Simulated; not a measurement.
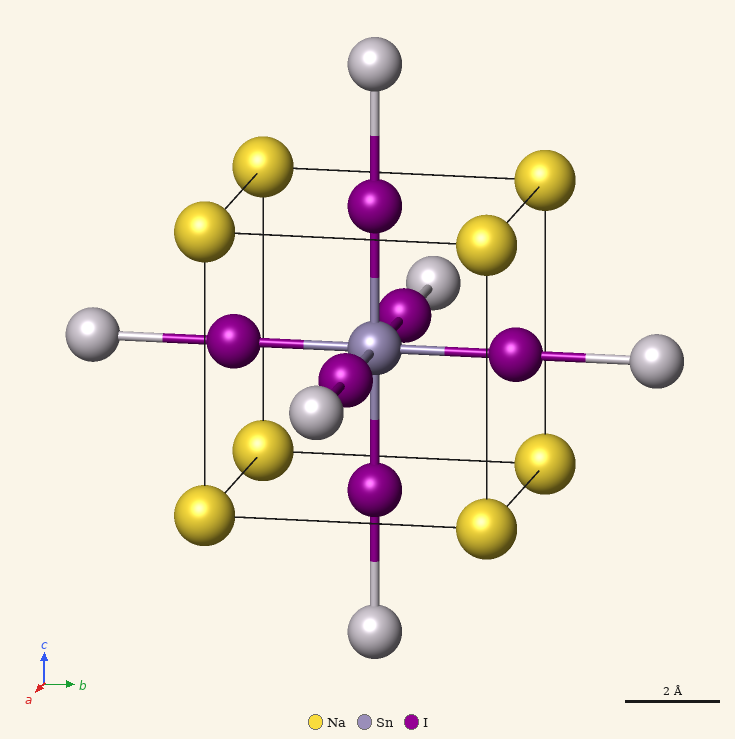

Structure drawing (ball-and-stick), viewed slightly off an axis. The edges of the unit cell are marked. Outside the box, the atoms bonded to those within are drawn, in fainter colours.

NaSnI₃, a = 6.140 Å, b = 6.140 Å, c = 6.216 Å, α = 90.00°, β = 90.00°, γ = 90.00°. Strictly the space group is P4/mmm (No. 123, within 0.01 Å). It is a distorted form of a primitive cubic structure, space group Pm-3m (No. 221) within 0.25 Å: cubic perovskite. Starting structure: a structure type filled with these elements by a generator (whether the compound takes this form wasn't checked). The cell was then strained or its atoms displaced on purpose. It was the input of a calculation with the program.

This one geometry was computed with an electronic-structure code (DFT, plane waves, PAW) at three levels of theory: PBE, r2SCAN and HSE06. It was relaxed with r2SCAN and then strained.

### How does the band gap change with the level of theory?

PBE: a gap of 0.16 eV, direct; r2SCAN: a gap of 0.26 eV, direct; HSE06: a gap of 0.62 eV, direct.

### Collect the results in a table.

| level | cutoff (eV) | k-mesh of the run's cell | gap (eV) | pressure (GPa) |
| --- | --- | --- | --- | --- |
| PBE | 420 | 4×4×4 | 0.16 | 0.6 |
| r2SCAN | 500 | 4×4×4 | 0.26 | 0.3 |
| HSE06 | 420 | 2×2×2 | 0.62 | 1.8 |

Gaps are taken on the k-mesh, the band path or extra points of each run.

Wall-clock times with 5 atoms in the input: PBE single point, 8.1 s; r2SCAN single point, 15 s; HSE06 single point, 99 s. They ran on 4 threads of Intel Xeon at 2.5 GHz (Skylake/Cascade Lake). Launch command: `dft run input.yaml --threads 4 --pin off --max-ram 4608MiB --backend cpu --events-out ev --progress --plain --runs-dir out`. Each time covers all that its run computed. The hosts were shared, so the times are rough. The program was a development build.
